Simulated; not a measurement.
# Zr2NS2 MXene monolayer in a perpendicular field

Aim: how the Zr2NS2 MXene monolayer screens a field along its normal, and what the field does to its bands. A positive field points along +c.

Program: an electronic-structure code. Level of theory: plane-wave DFT, PBE-D3(BJ), built-in PAW. Results are calculated unless marked as measured.

## (1) The structure

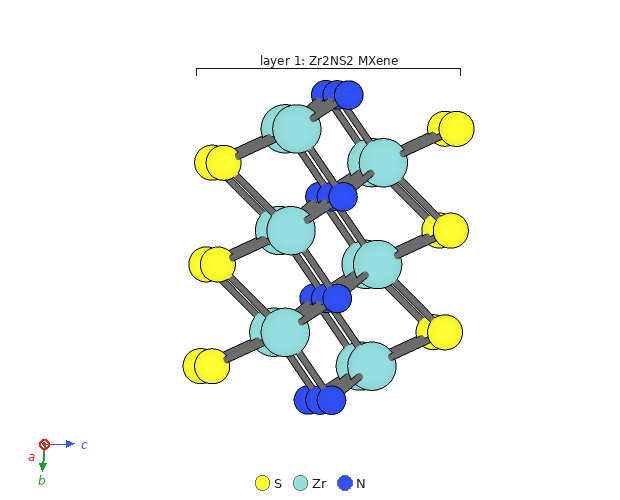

Start, viewed from the side, with the c axis across the page; sulfur yellow, zirconium light teal, nitrogen blue. 2×3×1 cells are drawn. Some periodic images of atoms are drawn too.

The cell holds 5 atoms: 2 S, 2 Zr and 1 N. Its edges and angles: a = 3.217 Å, b = 3.217 Å, c = 43.448 Å, α = 90.0°, β = 90.0°, γ = 120.0°. Vacuum lies along c.

## (2) Relaxation

The starting cell is a guess, so the in-plane lattice and the atoms are relaxed first, with the slab cut off from its images along the normal.

input.yaml

```yaml
crystal:
  lattice:
    - [3.2175, 0.0, 0.0]
    - [-1.60875, 2.7864367367, 0.0]
    - [0.0, 0.0, 43.4484494511]
  atoms:
    - { symbol: S, position: [0.3333333333, 0.6666666667, 0.4280935277] }
    - { symbol: Zr, position: [0.6666666667, 0.3333333333, 0.4707805504], spin: 1.0 }
    - { symbol: "N", position: [0.0, 0.0, 0.5] }
    - { symbol: Zr, position: [0.3333333333, 0.6666666667, 0.5292194496], spin: 1.0 }
    - { symbol: S, position: [0.6666666667, 0.3333333333, 0.5719064723] }
  periodic: [true, true, false]
magnetization:
  spin_polarized: true
kpoints:
  mp_grid: { grid: [12, 12, 1] }
hamiltonian:
  xc: pbe
  dispersion: d3bj
scf:
  occupations: { method: fermi_dirac, width: 0.05 }
  convergence: { dr2_threshold: 1.0e-09 }
relax:
  f_tol: 0.004
  max_steps: 90
  cell: {}
output:
  write_potential: true
  write_density: true
  volumetric_format: npy
```

Started as:

```console
dft run input.yaml --threads 4 --pin off --max-ram 6144MiB --backend cpu --events-out ev --progress --plain --runs-dir out
```

Numbers of over 12 decimals in the logs are rounded to 6 here.

What it wrote:

```text
Warning: relax.cell: scf.convergence.dr2_threshold = 1e-9 eV is looser than the 1.8938525231e-10 eV advised for a relaxation that steers and ends on the stress (1e-10 eV for each atom of the cell: 5, times the square of relax.cell.stress_2d_tol = 0.05 N/m over 16.2 Å (the atoms' height at the walk's start and 5 Å past either face), 3.077e-2 GPa, over a crystal's default 0.05). What an SCF threshold leaves in a stress goes as its square root, and in the free energy as the threshold itself, and one threshold admits the most on a small cell: [figures from the program's tests cut] Set scf.convergence.dr2_threshold to 1.8938525231e-10 eV or tighter. [rest of the remark cut]
Engine: dft, x86_64-unknown-linux-gnu
Pseudopotentials: kind: paw
Pseudopotential: S, paw, valence charge 6, recommended cutoff 420 eV (normal), S.paw
Pseudopotential: Zr, paw, valence charge 12, recommended cutoff 420 eV (normal), Zr.paw
Pseudopotential: N, paw, valence charge 5, recommended cutoff 420 eV (normal), N.paw
Functional definition: PBE
  parameter kappa = 0.804
  parameter beta = 0.066725
  exchange = pbe_x(kappa = kappa, mu = beta*pi^2/3)
  correlation = pbe_c(beta = beta)
Crystal: 5 atoms, lattice volume = 389.531 Å³
Basis set: ecut = 420 eV, 7717 PW (Γ), exchange–correlation on 48×48×600 points (8 copies of the dense FFT grid, shifted against one another)
Bands: 27, of which v1, the nominal top of the filled ones, is band 21 counted from 1 (20 counted from 0)
Symmetry: 12 space group operations
Space group: P-3m1 (ITA 164), of the structure as read, at distance tolerance 7.3e-5 Å
Magnetic group: BNS 164.85 (UNI 1315), of the structure as read, at distance tolerance 7.3e-5 Å
k-points: 19 of 144
Non-local potential: S, projectors of the file, l = 0: 2, l = 1: 2, l = 2: 2
Non-local potential: Zr, projectors of the file, l = 0: 3, l = 1: 2, l = 2: 2, l = 3: 2
Non-local potential: N, projectors of the file, l = 0: 2, l = 1: 2, l = 2: 1
PAW form: soft (Blöchl's): semilocal exchange-correlation on the pseudo side does not see the compensation charge
PAW one-centre angular grid: S, 110 points (default); XC on 64 Gauss nodes
PAW one-centre angular grid: Zr, 590 points (default); XC on 64 Gauss nodes
PAW one-centre angular grid: N, 110 points (default); XC on 64 Gauss nodes
Initial density: superposition of atomic densities (neutral atoms: chi_scale 0, normalization atom)
Starting moments: Σ|m| = 2 μB on 2 of 5 sites
Initial wavefunctions: pseudopotential atomic-orbital guess
Functional: x = pbe(κ = 0.804, μ = 0.219515), c = pbe(β = 0.066725)
SCF iter   1: F=—  HF=-10566.586818 eV  |F-HF|=—  |Δ(HF+E_count)|=         —  Δρ=2.29e-2 (↑2.29e-2 ↓2.16e-2)  dr2=1.20e1  dr2_m=1.57e-1  M=0.611 μB ∫|m|=0.734 μB  β_m=0.30  ethr=3.10e-3  ⟨swp⟩=13.5  Hψ=8022  notcnv=0
Mixer restart at iter 1: flushing history
preconditioner: auto → LDOS  [metal: Δε(μ)=0.011 eV  Ē_g=9.197 eV  σ=0.050 eV  W_gap=0.05  n_scr=24 (ndim 8)  ℏωp=9.4 eV  f_vac=0.764  D(μ)=3.13/eV (n_scr^D=16)]
spin=Collinear: LDOS preconditioning applied to the charge; magnetization (m = ρ↑ − ρ↓) channel mixes plain (no charge-response kernel on spin).
SCF iter   2: F=—  HF=-10564.714339 eV  |F-HF|=—  |Δ(HF+E_count)|=    1.87e0  Δρ=1.29e-2 (↑1.29e-2 ↓1.14e-2)  dr2=3.38e0  dr2_m=9.57e-2  M=0.456 μB ∫|m|=0.609 μB  β_m=0.46  ethr=3.10e-3  ⟨swp⟩=3.4  Hψ=2276  notcnv=0  defer=48
SCF iter   3: F=—  HF=-10564.108898 eV  |F-HF|=—  |Δ(HF+E_count)|=   6.05e-1  Δρ=4.34e-3 (↑4.34e-3 ↓3.56e-3)  dr2=1.03e-1  dr2_m=1.83e-2  M=0.257 μB ∫|m|=0.373 μB  β_m=0.63  ethr=3.10e-3  ⟨swp⟩=3.4  Hψ=2502  notcnv=0  defer=51
SCF iter   4: F=—  HF=-10564.192900 eV  |F-HF|=—  |Δ(HF+E_count)|=         —  Δρ=1.66e-3 (↑1.66e-3 ↓1.21e-3)  dr2=1.42e-2  dr2_m=4.86e-3  M=0.066 μB ∫|m|=0.123 μB  β_m=0.63  ethr=2.50e-4  ⟨swp⟩=3.9  Hψ=2895  notcnv=0  defer=50
SCF iter   5: F=—  HF=-10564.195512 eV  |F-HF|=—  |Δ(HF+E_count)|=   2.61e-3  Δρ=5.37e-4 (↑5.11e-4 ↓5.37e-4)  dr2=4.11e-4  dr2_m=8.43e-4  M=0.032 μB ∫|m|=0.065 μB  β_m=0.73  ethr=3.47e-5  ⟨swp⟩=3.7  Hψ=2379  notcnv=0  defer=50
SCF iter   6: F=—  HF=-10564.196776 eV  |F-HF|=—  |Δ(HF+E_count)|=   1.26e-3  Δρ=2.50e-4 (↑2.50e-4 ↓2.08e-4)  dr2=1.63e-4  dr2_m=1.69e-4  M=0.014 μB ∫|m|=0.030 μB  β_m=0.80  ethr=1.00e-6  ⟨swp⟩=3.6  Hψ=2453  notcnv=0  defer=50
SCF iter   7: F=—  HF=-10564.197026 eV  |F-HF|=—  |Δ(HF+E_count)|=   2.49e-4  Δρ=7.47e-5 (↑6.65e-5 ↓7.47e-5)  dr2=1.10e-5  dr2_m=1.64e-5  M=0.003 μB ∫|m|=0.009 μB  β_m=0.90  ethr=3.97e-7  ⟨swp⟩=3.2  Hψ=2249  notcnv=0  defer=50
SCF iter   8: F=—  HF=-10564.197062 eV  |F-HF|=—  |Δ(HF+E_count)|=   3.63e-5  Δρ=1.73e-5 (↑1.73e-5 ↓8.07e-6)  dr2=1.45e-6  dr2_m=3.41e-7  M=0.000 μB ∫|m|=0.001 μB  β_m=0.87  ethr=2.68e-8  ⟨swp⟩=3.6  Hψ=2455  notcnv=0  defer=50
SCF iter   9: F=—  HF=-10564.197063 eV  |F-HF|=—  |Δ(HF+E_count)|=   7.13e-7  Δρ=4.43e-6 (↑2.69e-6 ↓4.43e-6)  dr2=7.80e-8  dr2_m=2.80e-8  M=-0.000 μB ∫|m|=0.000 μB  β_m=0.94  ethr=3.55e-9  ⟨swp⟩=3.4  Hψ=2366  notcnv=0  defer=50
SCF iter  10: F=—  HF=-10564.197063 eV  |F-HF|=—  |Δ(HF+E_count)|=   3.46e-7  Δρ=1.05e-6 (↑1.04e-6 ↓1.05e-6)  dr2=1.16e-8  dr2_m=1.10e-9  M=-0.000 μB ∫|m|=0.000 μB  β_m=0.85  ethr=1.90e-10  ⟨swp⟩=3.6  Hψ=2472  notcnv=0  defer=50
SCF iter  11: F=—  HF=-10564.197063 eV  |F-HF|=—  |Δ(HF+E_count)|=   1.99e-8  Δρ=2.68e-7 (↑2.68e-7 ↓1.94e-7)  dr2=1.29e-9  dr2_m=9.89e-11  M=-0.000 μB ∫|m|=0.000 μB  β_m=0.82  ethr=2.83e-11  ⟨swp⟩=3.0  Hψ=2140  notcnv=0  defer=50
SCF iter  12: F=-10564.197063 eV  HF=-10564.197063 eV  |F-HF|=1.79e-9  |Δ(HF+E_count)|=   3.90e-9  Δρ=7.90e-8 (↑7.41e-8 ↓7.90e-8)  dr2=1.62e-10  dr2_m=6.93e-12  M=-0.000 μB ∫|m|=0.000 μB  ethr=2.44e-12  ⟨swp⟩=8.7  Hψ=8205  notcnv=0
WARN: the starting moments were not kept: the SCF closed with an absolute magnetisation of 4.7e-6 μB, where they sum to 2 μB in size (2 sites). That is at most 0.1 of that sum. Measured as dr2_m measures the in/out step, that magnetisation stands 1.7e-12 eV from none, at or under the dr2_threshold of 1.0e-9 eV: it is no larger than a step whose dr2_m would equal this threshold. The system may hold no moment; this SCF [...]
SCF 1 converged in 12 iterations: F = -10564.197063 eV  dr2 = 1.62e-10
  greatest PAW one-centre occupation: 0.996 electrons in one spin orbital (limit 2), on the Zr atom at site 3 (counted from 0), in its partial waves of l = 0
[...]
relax step   6: F+E_penalty+E_count = -10565.12129259 eV  Δ(F+E_penalty+E_count) = -4.332e-4 eV  max|allowed force component| = 1.901e-3 eV/Å  Δτ_max = 0.0065 Å  P = -0.003 N/m  Ω = 436.420 Å³  energy of the carried Pulay correction = -6.999e-3 eV  fix = [c, alpha, beta]  reactions: c -0.000 N/m  (8 SCF iters, accepted)
[...]
relax step   7: F+E_penalty+E_count = -10565.13495444 eV  Δ(F+E_penalty+E_count) = -1.366e-2 eV  max|allowed force component| = 3.899e-3 eV/Å  Δτ_max = 0.0000 Å  P = +0.216 N/m  Ω = 436.420 Å³  fix = [c, alpha, beta]  reactions: c +0.000 N/m  stress off target by 2.16e-1 N/m on what of the cell is left free  SCF on the basis re-selected at this cell (its energy is not comparable with the rows above)  (6 SCF iters)
[...]
relax step   8: F+E_penalty+E_count = -10565.13496166 eV  Δ(F+E_penalty+E_count) = -7.219e-6 eV  max|allowed force component| = 4.675e-3 eV/Å  Δτ_max = 0.0023 Å  P = +0.002 N/m  Ω = 437.248 Å³  energy of the carried Pulay correction = -1.216e-4 eV  fix = [c, alpha, beta]  reactions: c +0.000 N/m  (8 SCF iters, accepted)
[...]
relax step   9: F+E_penalty+E_count = -10565.13496501 eV  Δ(F+E_penalty+E_count) = -3.351e-6 eV  max|allowed force component| = 1.694e-4 eV/Å  Δτ_max = 0.0002 Å  P = +0.000 N/m  Ω = 437.232 Å³  energy of the carried Pulay correction = -1.193e-4 eV  fix = [c, alpha, beta]  reactions: c +0.000 N/m  (5 SCF iters, accepted)
iter 1 solved again at ethr=1.88e-7 eV; its pass at ethr=3.10e-3 eV (dr2=7.72e-5 eV) is discarded
SCF iter   1: F=—  HF=-10565.135251 eV  |F-HF|=—  |Δ(HF+E_count)|=         —  Δρ=1.47e-6 (↑1.47e-6 ↓1.47e-6)  dr2=5.33e-9  dr2_m=3.44e-12  M=0.000 μB ∫|m|=0.000 μB  β_m=0.65  ethr=1.88e-7  ⟨swp⟩=6.8  Hψ=12918  notcnv=0
eigensolver tolerance schedule: the retry pair's looser diagonalisation over-reported the residual by 14478.58 of it (diagonalisation noise at 7.31 of the residual, at the tolerance the schedule requests for it); recorded, not acted on — ethr = c·dr2/N_el stays at c = 1.0e-1
spin=Collinear: LDOS preconditioning applied to the charge; magnetization (m = ρ↑ − ρ↓) channel mixes plain (no charge-response kernel on spin).
SCF iter   2: F=—  HF=-10565.135075 eV  |F-HF|=—  |Δ(HF+E_count)|=   1.77e-4  Δρ=5.70e-7 (↑5.65e-7 ↓5.70e-7)  dr2=3.16e-9  dr2_m=9.70e-13  M=0.000 μB ∫|m|=0.000 μB  β_m=0.45  ethr=1.30e-11  ⟨swp⟩=6.6  Hψ=4428  notcnv=0
SCF iter   3: F=—  HF=-10565.135076 eV  |F-HF|=—  |Δ(HF+E_count)|=   1.03e-6  Δρ=3.89e-7 (↑3.86e-7 ↓3.89e-7)  dr2=4.25e-10  dr2_m=6.39e-13  M=0.000 μB ∫|m|=0.000 μB  β_m=0.68  ethr=7.71e-12  ⟨swp⟩=2.7  Hψ=1603  notcnv=0
SCF iter   4: F=-10565.135078 eV  HF=-10565.135078 eV  |F-HF|=3.55e-8  |Δ(HF+E_count)|=   2.22e-6  Δρ=5.04e-8 (↑5.04e-8 ↓4.91e-8)  dr2=6.88e-11  dr2_m=7.04e-14  M=0.000 μB ∫|m|=0.000 μB  ethr=1.04e-12  ⟨swp⟩=12.8  Hψ=8908  notcnv=0
the starting moments were not kept: the SCF closed with an absolute magnetisation of 8.1e-7 μB, where they sum to 2 μB in size (2 sites). That is at most 0.1 of that sum. Measured as dr2_m measures the in/out step, that magnetisation stands 5.4e-14 eV from none, at or under the dr2_threshold of 1.0e-9 eV: it is no larger than a step whose dr2_m would equal this threshold.
SCF 10 converged in 4 iterations: F = -10565.135078 eV  dr2 = 6.88e-11
relax step  10: F+E_penalty+E_count = -10565.13507791 eV  Δ(F+E_penalty+E_count) = -1.129e-4 eV  max|allowed force component| = 1.406e-4 eV/Å  Δτ_max = 0.0000 Å  P = +0.001 N/m  Ω = 437.232 Å³  fix = [c, alpha, beta]  reactions: c +0.000 N/m  stress off target by 7.56e-4 N/m on what of the cell is left free  SCF on the basis re-selected at this cell (its energy is not comparable with the rows above)  (4 SCF iters)
basis re-selected at this cell: Δ(F+E_penalty+E_count) = -1.129e-4 eV, ΔP = +0.001 N/m vs the last step (what re-selecting the basis moved, of the pressure what is left beyond the Pulay correction that the steps carried, after the strain that the cell walked since its last selection, with what the two solves' SCF thresholds leave and, on support functions, any second-order correction that the steps lacked; it is no m [...]
WARN: The input density's exchange-correlation potential varies sharply where the density is thin. Do not read a vacuum level from v_tot or v_xc, or from such a field of the output density. On a cell that repeats whose density bears no net charge and no dipole along the vacuum's axis use v_es (v_loc + v_h of the components); under efield.dipole_correction with no amplitude use v_es + v_field, which holds any external [...]
SCF converged after 4 iterations
Magnetization: 0.0000 μB (20.5000 up, 20.5000 down)
Absolute magnetization: 0.0000 μB (∫|ρ↑−ρ↓|, with the PAW one-centre terms)
Spin contamination: 0.0000 ħ² per cell (⟨S²⟩ above its minimum at these occupations)
Per-site moments (μB) at R_I (Å): [(2.5833947751884388e-9, 1.039970), (1.136896223261377e-7, 0.969857), (-1.3449197025248446e-7, 0.969857), (1.1368962235647319e-7, 0.969857), (2.5833948047212007e-9, 1.039970)]
Free energy (F): -10565.135078 eV
Harris-Foulkes:  -10565.135078 eV  (|F-HF|=3.55e-8)
Internal energy: -10565.119653 eV  (E = F + TS)
E sigma→0 (E₀):  -10565.127365 eV
Entropy (-TS):   -0.015425 eV (-3.085 meV/atom)
Fermi energy:    -5.773658 eV
--- Per-component energies (eV) ---
  E_band       = -900.192650
  E_kinetic    = 1014.197451
  E_local      = -132644.656270  (includes V_loc(G=0)·N_el)
  E_nonlocal   = 258.467743
  E_hartree    = 65648.654188
  E_xc         = -581.322471
  E_vxc        = -637.956257  (∫ρ·V_xc dr)
  E_paw        = -7234.274009  (= ΣΔE_a)
  E_vpaw       = -187.555144  (= ΣTr[D̂ρ^β])
  E_aug_tail   = 0.000139  (compensation charges beyond the density's cutoff)
  E_ewald      = 62975.391127
  E_disp       = -1.577552  (pairwise vdW)
  E_smearing   = -0.015425  (= −TS)
  E_closure    = -0.000000  (closes the sum)
  Σ components = -10565.135078   (vs F -10565.135078, Δ=0.00e0)
--- Forces (eV/Å), atoms counted from 1 ---
  atom   1  S      0.00000000     0.00000000    -0.00007099
  atom   2  Zr     0.00000000     0.00000000     0.00014058
  atom   3  N     -0.00000000    -0.00000000     0.00000000
  atom   4  Zr     0.00000000     0.00000000    -0.00014058
  atom   5  S     -0.00000000     0.00000000     0.00007099
  max |Σ_I F_I| component: 1.85e-17 eV/Å
--- 2D stress c σ (N/m, compression-positive) ---
        0.000756       0.000000       0.000000
       -0.000000       0.000756       0.000000
        0.000000       0.000000       0.000000
  P = ½ c Tr σ = 0.0008 N/m
--- Band table (eV; the first three rows and the last of 38) ---
  k-point 0 ↑: bands = [... 17 lower, -7.5370, -6.4095, -6.4095, -5.2845, -5.2845, -4.8613, -3.8471, -3.4626, ... 2 higher]
  k-point 1 ↑: bands = [... 17 lower, -7.1349, -7.0011, -6.6828, -5.3443, -4.9758, -4.7168, -3.6729, -3.4845, ... 2 higher]
  k-point 2 ↑: bands = [... 17 lower, -7.5806, -7.1646, -7.0324, -5.7957, -4.5059, -4.3448, -3.6596, -3.0709, ... 2 higher]
  k-point 18 ↓: bands = [... 17 lower, -8.6771, -8.4604, -8.4604, -4.3707, -4.3707, -3.9044, -2.3444, -2.3444, ... 2 higher]
  the weakly bound empty levels are not read free of the cell's end (no_gap_told)
--- Relaxed structure (8 steps of the walk, 8 accepted, 2 SCFs on fresh bases) ---
  F+E_penalty+E_count = -10565.13507791 eV   max|allowed force component| = 1.406e-4 eV/Å   (the final SCF, on the basis selected at the relaxed cell)
  cell:  # Å, volume = 437.2323 Å³
    - [3.408817, 0.0, 0.0]
    - [-1.704408, 2.952122, 0.0]
    - [0.0, 0.0, 43.4484494511]
  atoms:
    - { symbol: S, position: [0.333333, 0.666667, 0.434128] }
    - { symbol: Zr, position: [0.666667, 0.333333, 0.470394] }
    - { symbol: N, position: [0, 0, 0.500000] }
    - { symbol: Zr, position: [0.333333, 0.666667, 0.529606] }
    - { symbol: S, position: [0.666667, 0.333333, 0.565872] }
```

The job ended after 1.8 min (4 threads of Intel Xeon Platinum 8259CL at 2.50GHz (Skylake/Cascade Lake), shared host; peak memory 1.2 GiB).

The steps of the relaxation:

```csv
step,energy less that of the first step (eV),largest force component (eV/Å),volume (Å³)
1,0.0000,2.1875,389.53
2,-0.7491,0.5143,408.73
3,-0.7940,1.2834,448.47
4,-0.9155,0.1360,440.43
5,-0.9238,0.0512,436.91
6,-0.9242,0.0019,436.42
7*,-0.9379,0.0039,436.42
8,-0.9379,0.0047,437.25
9,-0.9379,0.0002,437.23
10*,-0.9380,0.0001,437.23
```

Relaxation steps marked * repeat the geometry before them on a plane-wave basis chosen anew for their cell, so energy and pressure can jump there.

The run keeps the 12 symmetry operations that it works with, so distortions that break them were not tested.

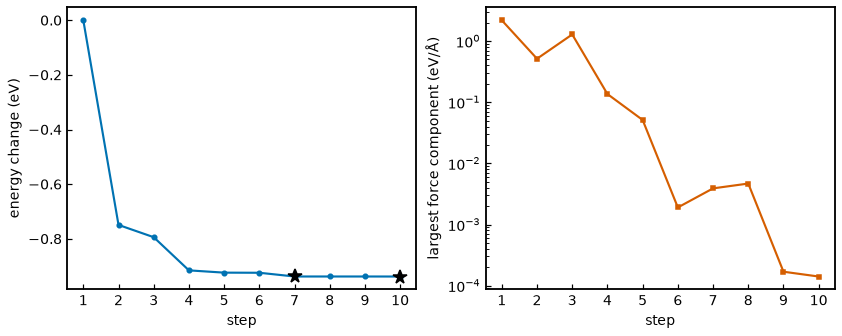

Energy and largest force along the relaxation. Stars mark steps on a basis chosen anew.

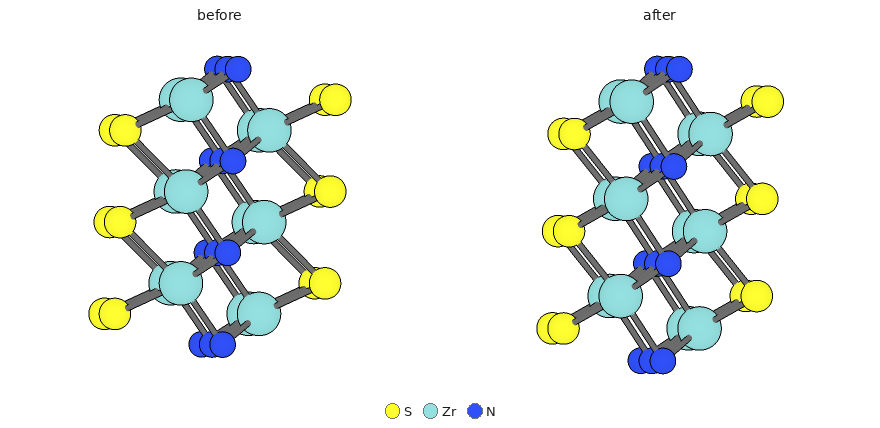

The structure before and after the relaxation, drawn at the same scale.

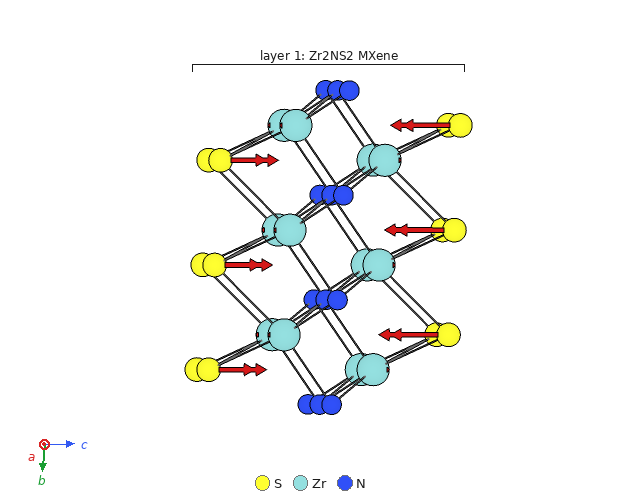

Displacements in the relaxation, exaggerated, measured against the changing cell; the longest in the cell stands for 0.26 Å. 2×3×1 cells are drawn. Some periodic images of atoms are drawn too.

```
cell as run  before  after  change
      a (Å)   3.217  3.409  +5.9 %
      b (Å)   3.217  3.409  +5.9 %
```

The atoms that moved most (Å, along periodic axes as changes of fractional coordinates times the final cell, across vacuum about the mean position):

```
atom     dx     dy      dz  length
  S5  0.000  0.000  -0.262   0.262
  S1  0.000  0.000   0.262   0.262
 Zr4  0.000  0.000   0.017   0.017
 Zr2  0.000  0.000  -0.017   0.017
```

Final coordinates:

```cif
data_structure
_symmetry_space_group_name_H-M 'P 1'
_symmetry_Int_Tables_number 1
_cell_length_a 3.4088
_cell_length_b 3.4088
_cell_length_c 43.4484
_cell_angle_alpha 90.000
_cell_angle_beta 90.000
_cell_angle_gamma 120.000
_cell_volume 437.23
loop_
_atom_site_label
_atom_site_type_symbol
_atom_site_fract_x
_atom_site_fract_y
_atom_site_fract_z
_atom_site_occupancy
S1 S 0.33333 0.66667 0.43413 1
Zr2 Zr 0.66667 0.33333 0.47039 1
N3 N 0.00000 0.00000 0.50000 1
Zr4 Zr 0.33333 0.66667 0.52961 1
S5 S 0.66667 0.33333 0.56587 1
```

This step gave:

| Quantity | Value |
| --- | --- |
| energy at zero smearing | -10565.1274 eV |

The lattice constant a goes from 3.217 to 3.409 Å.

[end of part 1 of 3]

[Logs are printed without paths, hosts, clocks, repeated set-up lines and the standing remarks that a program may print on its own settings, such as how far it seeks lower states.]

[Hosts, paths, dates, database ids (printed as entryN), source tags and the programs' standing remarks are cut or masked in the printed files.]

[Maps of the electrostatic potential energy from the program leave out the sawtooth potential of an applied field or a dipole correction, so their vacuum need not be flat; planar profiles and work functions include it.]
